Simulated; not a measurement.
System: Po⁶⁶⁺ (Z = 84, 18 electrons), configuration [Ar]. Computed with the in-house radial solver: Dirac Kohn-Sham, BLYP, spin-unpolarised, spherical densities, finite nucleus.

Wanted: the large and small radial components of the 3p3/2 spinor.

The spinor has κ = −2: the large component has l = 1 and 1 radial node (r = 0.0737 bohr), the small one has l = 2. The small component carries 0.85 % of the norm; ⟨r⟩ = 0.161 bohr and the eigenvalue is −7748 eV.

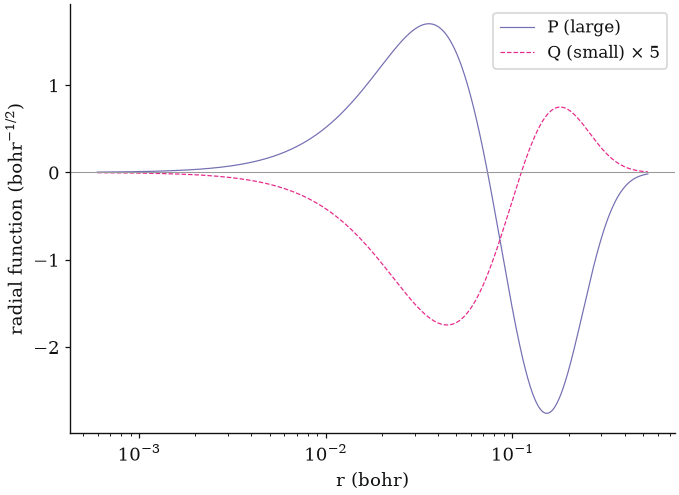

Cost: the run behind this needed 0.06 s on one thread (processor not recorded).
